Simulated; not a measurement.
## One crystal, many levels of theory: MgI2 (1T monolayer)

What gap does each level of theory give for MgI2 (1T monolayer), and in what time?

Program: an electronic-structure code. Level of theory: density functionals, hybrids and G0W0, plane waves, PAW. Results are calculated unless marked as measured.

### 1. The structure

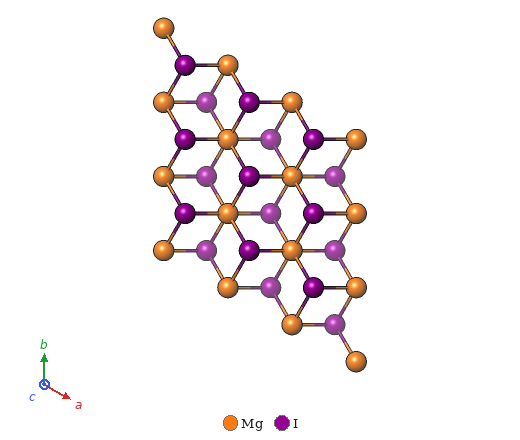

The starting structure, seen from above (magnesium orange, iodine purple). 3×3×1 cells are drawn. Some periodic images of atoms are drawn too.

The cell holds 3 atoms: 1 Mg and 2 I. Its edges and angles: a = 4.072 Å, b = 4.072 Å, c = 29.900 Å, α = 90.0°, β = 90.0°, γ = 120.0°. It derives from I2Mg1. Vacuum lies along c.

The structure was relaxed with PBEsol-D3(BJ). The runs that relaxed it are not among those shown. Spin-orbit coupling is left out unless a step names it. The default PAW set here is soft_2. Its files were made with PBE. The Coulomb interaction is cut off across the vacuum.

### 2. PBEsol on the 6×6×1 mesh

Levels along a band path and on the mesh show where this functional puts the band edges.

This step: DFT, PBEsol, plane waves, PAW.

input.yaml

```yaml
crystal:
  lattice:
    - [4.0722385127, 0.0, 0.0]
    - [-2.0361192563, 3.5266620022, 0.0]
    - [0.0, 0.0, 29.9]
  atoms:
    - { symbol: Mg, position: [0.0, 0.0, 0.5] }
    - { symbol: I, position: [0.3333333333, 0.6666666667, 0.5561655048] }
    - { symbol: I, position: [0.6666666667, 0.3333333333, 0.4438344952] }
  periodic: [true, true, false]
kpoints:
  mp_grid: { grid: [6, 6, 1] }
  band_path:
    path:
      - [0, 0, 0]
      - [0.5, 0, 0]
      - [0.3333333333333, 0.3333333333333, 0]
      - [0, 0, 0]
    npoints: 10
hamiltonian:
  xc: pbesol
scf:
  occupations: { method: fermi_dirac, width: 0.02 }
  n_extra_bands: 5
output:
  eigenvalues: true
  forces: true
  stress: true
  write_density: true
  write_potential: true
  elf: true
  volumetric_format: npy
```

On the command line:

```console
$ dft run input.yaml --threads 8 --pin off --max-ram 17510MiB --backend cpu --events-out ev --progress --plain --runs-dir out
```

Numbers of over 12 decimals in the logs are rounded to 6 here.

Log:

```text
scf.n_extra_bands = 5 over 22 filled bands (N_el = 44.0): the run solves 27 bands
Engine: dft, aarch64-unknown-linux-gnu
Pseudopotentials: kind: paw
Pseudopotential: Mg, paw, valence charge 10, recommended cutoff 420 eV (normal), Mg.paw
Pseudopotential: I, paw, valence charge 17, recommended cutoff 420 eV (normal), I.paw
Functional definition: PBEsol
  exchange = pbesol_x
  correlation = pbesol_c
Crystal: 3 atoms, lattice volume = 429.406 Å³
Basis set: ecut = 420 eV, 8355 PW (Γ), exchange–correlation on 60×60×400 points (8 copies of the dense FFT grid, shifted against one another)
Bands: 27, of which v1, the nominal top of the filled ones, is band 22 counted from 1 (21 counted from 0)
Symmetry: 12 space group operations
Space group: P-3m1 (ITA 164), of the structure as read, at distance tolerance 7.5e-5 Å
k-points: 7 of 36
Non-local potential: Mg, projectors of the file, l = 0: 3, l = 1: 2, l = 2: 1
Non-local potential: I, projectors of the file, l = 0: 2, l = 1: 2, l = 2: 2, l = 3: 2
PAW form: soft (Blöchl's): semilocal exchange-correlation on the pseudo side does not see the compensation charge
PAW frozen core: Mg, regenerated for the run's functional, and the local potential with it (the file was generated under x = pbe(κ = 0.804, μ = 0.219515), c = pbe(β = 0.066725))
PAW frozen core: I, regenerated for the run's functional, and the local potential with it (the file was generated under x = pbe(κ = 0.804, μ = 0.219515), c = pbe(β = 0.066725))
PAW one-centre angular grid: Mg, 110 points (default); XC on 64 Gauss nodes
PAW one-centre angular grid: I, 590 points (default); XC on 64 Gauss nodes
Initial density: superposition of atomic densities (neutral atoms: chi_scale 0, normalization atom), corrected by the library's trained network
Initial wavefunctions: pseudopotential atomic-orbital guess
Functional: x = pbesol(κ = 0.804, μ = 0.123457), c = pbesol(β = 0.046)
SCF iter   1: F=—  HF=-16779.797990 eV  |F-HF|=—  |Δ(HF+E_count)|=         —  Δρ=1.15e-3  dr2=8.35e-3  ethr=1.77e-3  ⟨swp⟩=20.9  Hψ=1611  notcnv=0
preconditioner: auto → Resta (q_TF=auto, 1.866 Å⁻¹)  ε∞=1.5  [insulator: Δε(μ)=3.564 eV  Ē_g=10.106 eV  σ=0.020 eV  W_gap=1.00  n_scr=46 (ndim 8)  ℏωp=7.2 eV  f_vac=0.755  D(μ)=0.00/eV (n_scr^D=0)  ε∞_Penn≈1.5  vacuum switching on, ρ_ref=7.4e-3 e/Å³]
SCF iter   2: F=—  HF=-16779.794539 eV  |F-HF|=—  |Δ(HF+E_count)|=   3.45e-3  Δρ=5.17e-4  dr2=9.20e-4  ethr=1.90e-5  ⟨swp⟩=5.9  Hψ=598  notcnv=0  defer=7
SCF iter   3: F=—  HF=-16779.794778 eV  |F-HF|=—  |Δ(HF+E_count)|=   2.39e-4  Δρ=2.39e-4  dr2=2.23e-4  ethr=2.09e-6  ⟨swp⟩=3.6  Hψ=403  notcnv=0  defer=7
SCF iter   4: F=—  HF=-16779.794921 eV  |F-HF|=—  |Δ(HF+E_count)|=   1.43e-4  Δρ=5.80e-5  dr2=1.83e-5  ethr=5.06e-7  ⟨swp⟩=3.4  Hψ=288  notcnv=0  defer=7
SCF iter   5: F=—  HF=-16779.794938 eV  |F-HF|=—  |Δ(HF+E_count)|=   1.69e-5  Δρ=7.48e-6  dr2=1.94e-7  ethr=4.16e-8  ⟨swp⟩=2.9  Hψ=297  notcnv=0  defer=7
iter 6 met the thresholds in force, and the SCF goes on: an eigenvalue changes by 10.65 meV, over its tolerance of 10.00 meV (output.eigenvalues, Limitations)
SCF iter   6: F=-16779.794939 eV  HF=-16779.794939 eV  |F-HF|=3.06e-7  |Δ(HF+E_count)|=   8.78e-7  Δρ=2.26e-6  dr2=1.60e-8  ethr=2.27e-10  ⟨swp⟩=26.7  Hψ=1778  notcnv=0
SCF iter   7: F=-16779.794939 eV  HF=-16779.794939 eV  |F-HF|=4.77e-9  |Δ(HF+E_count)|=   3.07e-7  Δρ=2.78e-7  dr2=3.17e-10  ethr=3.64e-11  ⟨swp⟩=13.1  Hψ=1311  notcnv=0
SCF 1 converged in 7 iterations: F = -16779.794939 eV  dr2 = 3.17e-10
[...]
NSCF: frozen V_eff on 31 k-points
SCF converged after 7 iterations
an eigenvalue changed by more than its tolerance at an iteration that met the thresholds in force, so the SCF went on 1 time: the last check found none over its tolerance
Free energy (F): -16779.794939 eV
Harris-Foulkes:  -16779.794939 eV  (|F-HF|=4.77e-9)
Internal energy: -16779.794939 eV  (E = F + TS)
E sigma→0 (E₀):  -16779.794939 eV
Fermi energy:    -4.483907 eV
--- Per-component energies (eV) ---
  E_band       = -1613.770136
  E_kinetic    = 455.321563
  E_local      = -74704.776749  (includes V_loc(G=0)·N_el)
  E_nonlocal   = -80.942577
  E_hartree    = 36937.071717
  E_xc         = -283.207036
  E_vxc        = -294.306566  (∫ρ·V_xc dr)
  E_paw        = -9755.662763  (= ΣΔE_a)
  E_vpaw       = -863.210411  (= ΣTr[D̂ρ^β])
  E_aug_tail   = 0.000016  (compensation charges beyond the density's cutoff)
  E_ewald      = 30651.517744
  E_core_change = 0.883146  (= ΣΔE_core)
  E_smearing   = -0.000000  (= −TS)
  E_closure    = 0.000000  (closes the sum)
  Σ components = -16779.794939   (vs F -16779.794939, Δ=0.00e0)
--- Forces (eV/Å), atoms counted from 1 ---
  atom   1  Mg     0.00000000     0.00000000     0.00000000
  atom   2  I      0.00000000    -0.00000000     0.04694466
  atom   3  I      0.00000000     0.00000000    -0.04694466
  max |Σ_I F_I| component: 6.94e-18 eV/Å
--- 2D stress c σ (N/m, compression-positive) ---
        0.664443      -0.000000       0.000000
       -0.000000       0.664443       0.000000
        0.000000       0.000000       0.000000
  P = ½ c Tr σ = 0.6644 N/m
--- Band table (eV; the first three rows and the last of 7) ---
  k-point 0: bands = [... 18 lower, -6.5577, -6.5577, -6.2730, -6.2730, -2.1477, -1.4110 (-1.4110°), -0.3223 (-0.3314°), -0.2633, ... 1 higher]
  k-point 1: bands = [... 18 lower, -7.1697, -6.9865, -6.8731, -6.3835, -1.4629 (-1.4629°), -0.8410 (-0.8410°), -0.2232 (-0.2253°), -0.0792, ... 1 higher]
  k-point 2: bands = [... 18 lower, -8.0089, -7.3311, -7.0172, -6.6688, -2.2110, -0.9245, -0.4360 (-0.4360°), 0.5134, ... 1 higher]
  k-point 6: bands = [... 18 lower, -8.9477, -8.4506, -7.2155, -7.2155, -1.8819, 0.0021, 0.0021, 1.7319, ... 1 higher]
  ° read free of the cell's end (the report's vacuum.weakly_bound_levels)
```

Run time: 2.6 s. Hardware: 8 threads of Arm Neoverse V1, shared host; peak memory 0.83 GiB.

Reading the cycles: dr2 is the Hartree energy of the density residual (eV), the measure of convergence; HF is the Harris–Foulkes estimate of the energy, which meets the free energy F at convergence.

Numbers from this step:

```
filled bands                    : 22
gap                             : 3.586 eV
valence top at                  : Γ
conduction bottom at            : M
least direct gap                : 4.123 eV
cell height                     : 29.9 Å
thickness between outer atoms   : 3.359 Å
ionisation potential (top face) : 6.273 eV
electron affinity (top face)    : 2.687 eV
```

Over mesh and path the gap is 3.586 eV, from k = Γ to k = (0.500, 0.000, 0.000). The least direct gap found is 4.123 eV, at k = (0.500, 0.000, 0.000).

### 3. PBEsol+SOC on the 6×6×1 mesh

This run has two-component orbitals with spin-orbit coupling.

This step: DFT, PBEsol with spin-orbit coupling, plane waves, PAW.

input.yaml, the sections that differ from step 2:

```yaml
kpoints:
  mp_grid: { grid: [6, 6, 1] }
  band_path:
    path: [[0.0, 0.0, 0.0], [0.5, 0.0, 0.0], [0.3333333333, 0.3333333333, 0.0]]
    npoints: 1
scf:
  occupations: { method: fixed }
  n_extra_bands: 10
magnetization:
  noncollinear: true
  spin_orbit: true
output:
  eigenvalues: true
  forces: true
  stress: true
# crystal, hamiltonian: as in step 2
```

Log:

```text
[...]
non-collinear run that drives no moment, with spin-orbit: no starting moment large enough to seed its density (crystal.atoms[].spin), no starting occupations that ask for one, no magnetisation constraint and no magnetic field, so the semilocal B_xc is pinned to zero
Crystal: 3 atoms, lattice volume = 429.406 Å³
Basis set: ecut = 420 eV, 8355 PW (Γ), exchange–correlation on 60×60×400 points (8 copies of the dense FFT grid, shifted against one another)
Bands: 54, of which v1, the nominal top of the filled ones, is band 44 counted from 1 (43 counted from 0)
Symmetry: 12 space group operations + 12 with time reversal
[...]
k-points: 7 of 36
Projection manifold: j_resolved (fully-relativistic pseudo-atomic orbitals)
[...]
iter 1 solved again at ethr=1.09e-3 eV; its pass at ethr=3.10e-3 eV (dr2=4.79e-1 eV) is discarded
[...]
atom   2  I      0.00000000     0.00000000     0.05901998
  atom   3  I     -0.00000000     0.00000000    -0.05901998
  max |Σ_I F_I| component: 1.16e-18 eV/Å
--- 2D stress c σ (N/m, compression-positive) ---
        0.710890      -0.000000       0.000000
       -0.000000       0.710890       0.000000
        0.000000       0.000000       0.000000
  P = ½ c Tr σ = 0.7109 N/m
--- Band table (eV; the first three rows and the last of 7) ---
  k-point 0: bands = [... 40 lower, -6.1986, -6.1986, -5.8992, -5.8992, -2.1355, -2.1355, -1.4021 (-1.4021°), -1.4021 (-1.4021°), ... 6 higher]
  k-point 1: bands = [... 40 lower, -6.6560, -6.6560, -6.2253, -6.2253, -1.4546 (-1.4546°), -1.4546 (-1.4546°), -0.8352 (-0.8352°), -0.8352 (-0.8352°), ... 6 higher]
  k-point 2: bands = [... 40 lower, -7.0821, -7.0821, -6.4781, -6.4781, -2.2015, -2.2015, -0.9193, -0.9193, ... 6 higher]
  k-point 6: bands = [... 40 lower, -7.2337, -7.2337, -7.0880, -7.0880, -1.8806, -1.8806, -0.0205, -0.0205, ... 6 higher]
  ° read free of the cell's end (the report's vacuum.weakly_bound_levels)
[key lines of the parts left out:]
SCF converged after 8 iterations
Magnetization: |M| = 0.0000 μB,  M = (+0.0000, +0.0000, +0.0000) μB
Free energy (F): -16785.766369 eV
Fermi energy:    -5.899246 eV
```

Run time: 9.3 s. Hardware: 8 threads; peak memory 2 GiB; 68 s of CPU time.

Numbers from this step:

```yaml
gap: 3.222 eV
valence_top_at: Γ
conduction_bottom_at: M
least_direct_gap: 3.764 eV
cell_height: 29.9 Å
thickness_between_outer_atoms: 3.359 Å
ionisation_potential_top_face: 5.899 eV
electron_affinity_top_face: 2.677 eV
```

Over mesh and listed points the gap is 3.222 eV, from k = Γ to k = (0.500, 0.000, 0.000). The least direct gap found is 3.764 eV, at k = Γ. PBEsol+SOC against PBEsol: 3.222 − 3.586 = −0.364 eV, with the same mesh, set of files (read in its fully relativistic form for the spin-orbit run) and cutoff, and both edges at the same k points. The spin-orbit run sees mesh and listed points alone, so its gap is an upper bound: the coupling can move an edge off these points, and the change over the zone, its sign included where it is small, is not known.

### 4. HSE06 on the 3×3×1 mesh

HSE06 mixes in a quarter of exact exchange at short range.

This step: DFT, HSE06, plane waves, PAW.

Changes to input.yaml since step 3:

```diff
@@ -11,3 +11,3 @@
 kpoints:
-  mp_grid: { grid: [6, 6, 1] }
+  mp_grid: { grid: [3, 3, 1] }
   band_path:
@@ -16,12 +16,7 @@
 hamiltonian:
-  xc: pbesol
+  xc: hse06
 scf:
   occupations: { method: fixed }
-  n_extra_bands: 10
-magnetization:
-  noncollinear: true
-  spin_orbit: true
+  n_extra_bands: 5
 output:
   eigenvalues: true
-  forces: true
-  stress: true
```

Log:

```text
[...]
davidson cushion auto → on  (no smearing: the cushion is to keep the highest requested band from converging to the state above it; pin scf.eigensolver.cushion to override)
Crystal: 3 atoms, lattice volume = 429.406 Å³
Basis set: ecut = 420 eV, 8355 PW (Γ)
Bands: 27, of which v1, the nominal top of the filled ones, is band 22 counted from 1 (21 counted from 0)
[... 1 set-up line left out ...]
[...]
k-points: 3 of 9
[...]
Internal energy: -16962.540240 eV  (E = F + TS)
E sigma→0 (E₀):  -16962.540240 eV
Fermi energy:    -6.887160 eV
[...]
--- Band table (eV) ---
  k-point 0: bands = [... 18 lower, -7.1954, -7.1954, -6.8872, -6.8872, -1.6769, -0.8893, -0.2739, -0.1219, ... 1 higher]
  k-point 1: bands = [... 18 lower, -8.7164, -8.0228, -7.6632, -7.3034, -1.7835, -0.5186, -0.0036, 0.8444, ... 1 higher]
  k-point 2: bands = [... 18 lower, -9.7223, -9.1994, -7.8716, -7.8716, -1.4662, 0.4453, 0.4453, 2.1208, ... 1 higher]
  the weakly bound empty levels are not read free of the cell's end (exact_exchange)
[key lines of the parts left out:]
Free energy (F): -16962.540240 eV
```

Run time: 22 s. Hardware: 8 threads; peak memory 2.7 GiB; 2.4 min of CPU time.

Numbers from this step:

```yaml
gap: 4.598 eV
valence_top_at: Γ
conduction_bottom_at: M
least_direct_gap: 5.166 eV
ionisation_potential_top_face: 6.887 eV
electron_affinity_top_face: 2.289 eV
exact_exchange_fraction: 0.25
```

Over mesh and listed points the gap is 4.598 eV, from k = Γ to k = (0.500, 0.000, 0.000). The least direct gap found is 5.166 eV, at k = (0.500, 0.000, 0.000). On the 3×3×1 mesh alone the same run gives 5.104 eV, so that mesh misses an edge of HSE06: 5.104 − 4.598 = +0.506 eV. HSE06 against PBEsol: 4.598 − 3.586 = +1.012 eV. The runs also differ in mesh (6×6×1 and 3×3×1), so how much of this comes from the functional alone is not known.

### 5. G0W0@PBEsol, 3×3×1 mesh, 510 empty bands, screening to 65 eV

G0W0 replaces the xc potential by a self-energy built once from the orbitals of the start. Levels are corrected in the window of bands that the input names, at points of the mesh.

This step: G0W0 on PBEsol, plane waves, PAW.

Changes to input.yaml since step 4:

```diff
@@ -12,11 +12,12 @@
   mp_grid: { grid: [3, 3, 1] }
-  band_path:
-    path: [[0.0, 0.0, 0.0], [0.5, 0.0, 0.0], [0.3333333333, 0.3333333333, 0.0]]
-    npoints: 1
 hamiltonian:
-  xc: hse06
+  xc: pbesol
 scf:
   occupations: { method: fixed }
-  n_extra_bands: 5
-output:
-  eigenvalues: true
+  convergence: { dr2_threshold: 1.0e-10 }
+gw:
+  n_empty_bands: 510
+  ecut_chi: 65.0
+  qp_bands: [v2, c2]
+  qp_kpoints: band_edges
+  screening: { model: contour_deformation }
```

Log:

```text
[...]
Crystal: 3 atoms, lattice volume = 429.406 Å³
Basis set: ecut = 420 eV, 8355 PW (Γ)
Bands: 27, of which v1, the nominal top of the filled ones, is band 22 counted from 1 (21 counted from 0)
[... 1 set-up line left out ...]
[...]
k-points: 3 of 9
[...]
1    23     -2.1970    -6.3033    -3.4060   -10.6495  0.8068    -1.2437    -1.2568  root
     1    24     -0.9062    -4.5333    -3.2148    -8.5398  0.8204    -0.1052    -0.1144  root
     2    21     -7.1797   -16.9920     1.8246   -14.0392  0.7836    -8.3307    -8.3078  root
     2    22     -7.1797   -16.9920     1.8246   -14.0392  0.7836    -8.3307    -8.3078  root
     2    23     -1.8677    -6.8115    -3.3093   -11.0666  0.8064    -0.9085    -0.9218  root
     2    24      0.0205    -5.3658    -3.3166    -9.5617  0.8118     0.9124     0.8998  root
[key lines of the parts left out:]
SCF converged after 8 iterations
Free energy (F): -16779.624926 eV
Fermi energy:    -6.235290 eV
```

The job ended after 31 s (8 threads; peak memory 2.7 GiB; 3.6 min of CPU time).

Numbers from this step:

| Quantity | Value |
| --- | --- |
| bands summed | 532 |
| plane waves in the screening matrix | 525 |
| G0W0 gap over the corrected points | 6.033 eV |
| k of the valence top | 0, 0, 0 |
| k of the conduction bottom | 0, 0.3333, 0 |
| starting gap on the mesh | 4.038 eV |
| Z at the valence top | 0.7883 |
| Z at the conduction bottom | 0.8068 |
| least direct G0W0 gap over the corrected points | 6.088 eV |

Over all 3 irreducible mesh points the G0W0 gap is 6.033 eV, from k = Γ to k = (0.000, 0.333, 0.000). The PBEsol gap of this run on the mesh is 4.038 eV. The two states that bound the G0W0 gap lie that far apart at the start, so the correction of the gap is 6.033 − 4.038 = +1.995 eV.

### 6. All levels together

Each gap is the least one over the points named; times are wall times on shared hosts, not benchmarks. A G0W0 time includes the run's own self-consistent start. Runs with listed points see these and the mesh alone, so an edge that moves elsewhere is missed. Rows marked * are further runs, not shown as steps, whose inputs differ from the G0W0 step on the same start in the columns given; solver thresholds can differ too.

```
       level   mesh       files, cutoff  bands summed, screening                         points  gap (eV)  valence top      conduction bottom  least direct gap (eV)   time
      PBEsol  6×6×1  soft_2 PAW, 420 eV                        -                  mesh and path     3.586            Γ  (0.500, 0.000, 0.000)                  4.123  2.6 s
  PBEsol+SOC  6×6×1  soft_2 PAW, 420 eV                        -         mesh and listed points     3.222            Γ  (0.500, 0.000, 0.000)                  3.764  9.3 s
       HSE06  3×3×1  soft_2 PAW, 420 eV                        -         mesh and listed points     4.598            Γ  (0.500, 0.000, 0.000)                  5.166   22 s
G0W0@PBEsol*  3×3×1  soft_2 PAW, 420 eV               232, 36 eV  all 3 irreducible mesh points     5.887            Γ                      Γ                  5.887  7.6 s
 G0W0@PBEsol  3×3×1  soft_2 PAW, 420 eV               532, 65 eV  all 3 irreducible mesh points     6.033            Γ  (0.000, 0.333, 0.000)                  6.088   31 s
```

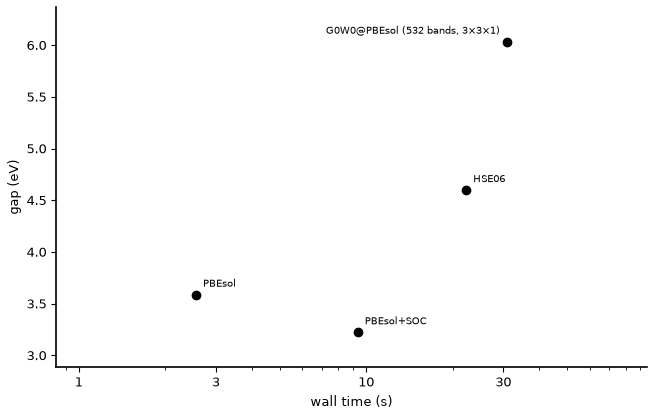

Gap against wall time for the runs shown as steps.

### 7. What came out

| Item | Value |
| --- | --- |
| PBEsol, over mesh and path | 3.586 eV |
| PBEsol+SOC, over mesh and listed points | 3.222 eV |
| HSE06, over mesh and listed points | 4.598 eV |
| G0W0@PBEsol (532 bands, 3×3×1), over all 3 irreducible mesh points | 6.033 eV |
| known limits | finite bands, screening cutoff and k mesh; no spin-orbit coupling in G0W0; screening cutoff under 40 eV in some runs |

The rows run from 3.222 eV (PBEsol+SOC) to 6.033 eV (G0W0@PBEsol (532 bands, 3×3×1)). They differ in mesh, bands and screening cutoff of G0W0 and the points over which the gap was sought as well as in level, so only pairs that share these are like for like. PBEsol+SOC against PBEsol: 3.222 − 3.586 = −0.364 eV, with the same mesh, set of files (read in its fully relativistic form for the spin-orbit run) and cutoff, and both edges at the same k points. The spin-orbit run sees mesh and listed points alone, so its gap is an upper bound: the coupling can move an edge off these points, and the change over the zone, its sign included where it is small, is not known. G0W0@PBEsol (532 bands, 3×3×1) moves the gap of its own start on the mesh by 6.033 − 4.038 = +1.995 eV, between the same two levels. Over mesh and path, PBEsol puts the conduction bottom at k = (0.500, 0.000, 0.000), where no G0W0 correction was computed. The G0W0 gap over the whole zone is therefore not known from this run; at its settings it can only be equal to or under the 6.033 eV found, and no correction is carried over from another point. For the start itself the gap is 3.586 eV over mesh and path and 4.038 eV on the mesh of the G0W0 run, in runs that differ in mesh (6×6×1 and 3×3×1). What spin-orbit coupling does to the G0W0 levels was not computed, so no sum with the G0W0 gap is formed. For G0W0@PBEsol: from 232 bands and 36 eV to 532 bands and 65 eV the gap moves by 6.033 − 5.887 = +0.146 eV; bands and screening cutoff rise together, so their parts are not told apart. The states that bound the gap change along the series, so no limit is drawn and it is not known. The G0W0 runs are scalar-relativistic. No pair of G0W0 runs that differ in the mesh alone is shown (3×3×1 is a supercell whose nearest images lie 12 Å apart), so the error from the mesh is not known here. G0W0 is shown with one set of atomic data (soft_2 PAW), so the error from the files is not known here. A screening cutoff under 40 eV is crude: G0W0@PBEsol with 232 bands at 36 eV.

[Paths, hosts, dates, memory and timing lines, banners, echoed tables and standing remarks are left out of the program output.]

[Logs are printed without paths, hosts, clocks, repeated set-up lines and the standing remarks that a program may print on its own settings, such as how far it seeks lower states.]

[Runs of the session that timed out or met a known fault of the program may be left out.]

[Cells called generated may have been cut or substituted from an entry of the Crystallography Open Database or the Materials Project.]

[Hosts, paths, dates, database ids (printed as entryN), source tags and the programs' standing remarks are cut or masked in the printed files.]
